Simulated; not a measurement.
**BH6NOSi (SMILES BO[SiH2]N): density, localisation and related maps**

Input file:

```
crystal:
  periodic: [false, false, false]
  atoms:
    - { symbol: B, position_ang: [-1.6393, 0.9969, 0.0834] }
    - { symbol: O, position_ang: [-1.0379, -0.2632, 0.1897] }
    - { symbol: Si, position_ang: [-2.32403, -1.30312, 0.56099] }
    - { symbol: "N", position_ang: [-1.77009, -3.04972, 0.70581] }
    - { symbol: H, position_ang: [-1.8309, 1.7143, 1.0101] }
    - { symbol: H, position_ang: [-2.1285, 1.4066, -0.9696] }
    - { symbol: H, position_ang: [-3.36134, -1.31212, -0.53232] }
    - { symbol: H, position_ang: [-3.01414, -0.96222, 1.82752] }
    - { symbol: H, position_ang: [-0.9905, -2.97724, 1.39468] }
    - { symbol: H, position_ang: [-1.23424, -3.22593, -0.22419] }
basis:
  gaussian: { orbitals: def2-SVP }
hamiltonian:
  xc: blyp
relax:
  f_tol: 0.015
  max_steps: 40
output:
  orbitals: {}
```

Command:

```sh
dft run input.yaml --threads 1 --pin off --max-ram 2048MiB --backend cpu --events-out ev --progress --plain --runs-dir out
```

The fields are those of the relaxed geometry.

Level of theory: RKS BLYP/def2-SVP.

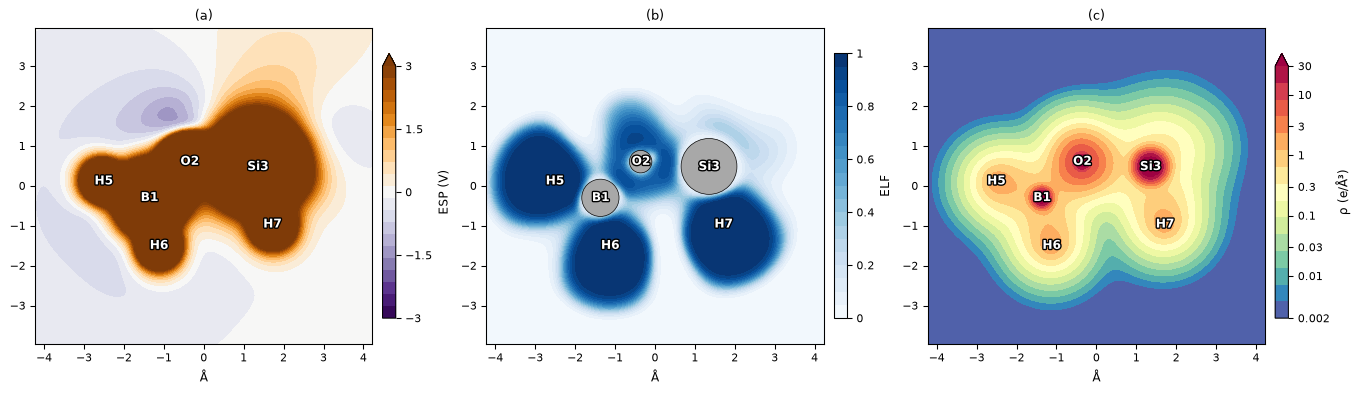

Figure 1. (a) molecular electrostatic potential; (b) electron localisation function; (c) electron density on the plane of atoms O2, B1 and H5. Grey discs cover the atomic cores in the ELF map.

Q: What do the fields say about this system?

A: The plane passes through B, O, Si and H nuclei. B–O (1.36 Å): ρ at the midpoint is about 2.1 e/Å³; the ELF peaks at about 0.90 between the atoms; a shared but strongly polarised pair. Si–O (1.72 Å): ρ at the midpoint is about 0.94 e/Å³; the ELF peaks at about 0.90 between the atoms, as expected for a polar covalent bond. B–H (1.22 Å): the density is about 1.2 e/Å³ at the midpoint; the ELF climbs to about 1 towards the hydrogen, as it does in any bond to H (an ordinary covalent bond to hydrogen). Si–H (1.50 Å): ρ is about 0.77 e/Å³ halfway; the ELF climbs to about 1 towards the hydrogen. The ELF also peaks beside O2, away from the bonds: lone-pair regions. In this plane, outside the dense part of the molecule, the potential is most negative (−1.4 V) near O2.

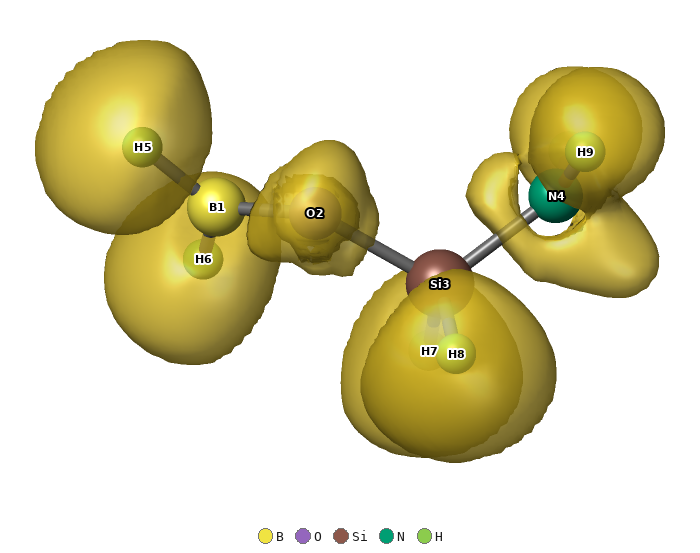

Figure 2. Isosurface of the electron localisation function at 0.8 (yellow), seen at a tilt. Only the valence region is drawn (cores and ρ < 0.01 e/Å³ removed).

Q: Where are the electrons localised?

A: At this value the surface marks out four regions around hydrogen nuclei, one region on O in which the atom's valence shell and bonds are merged and one joined region spread over several atoms (H, N), in which their bonds and any lone pairs are merged.

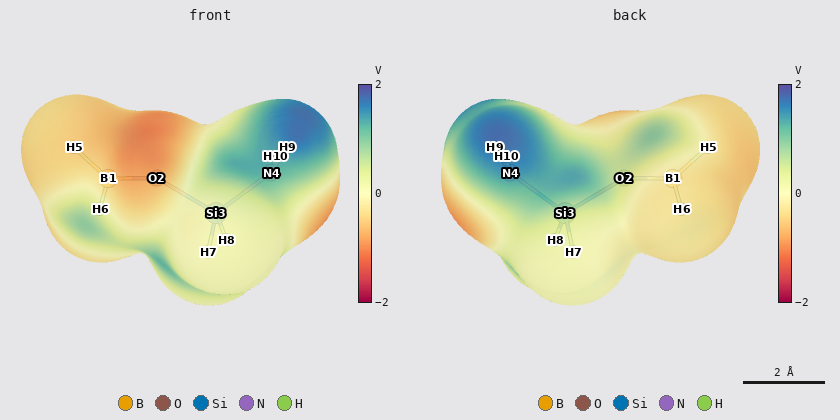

Figure 3. The molecular electrostatic potential painted on the density surface at 0.002 e/bohr³, seen from the front and from behind; red is negative and blue positive.

Q: Where is the surface potential most negative and most positive?

A: The most negative region (about −1.1 V) lies over O2, the most positive (about +1.8 V) over H9 and H10. O2 is a likely acceptor of a hydrogen bond.

Cost: the BLYP/def2-SVP relaxation behind this (10 atoms in its input) took 72 s on one thread of Arm Neoverse V1, with a peak memory of 0.14 GiB. The host was shared, so the time is rough. The program was a development build.
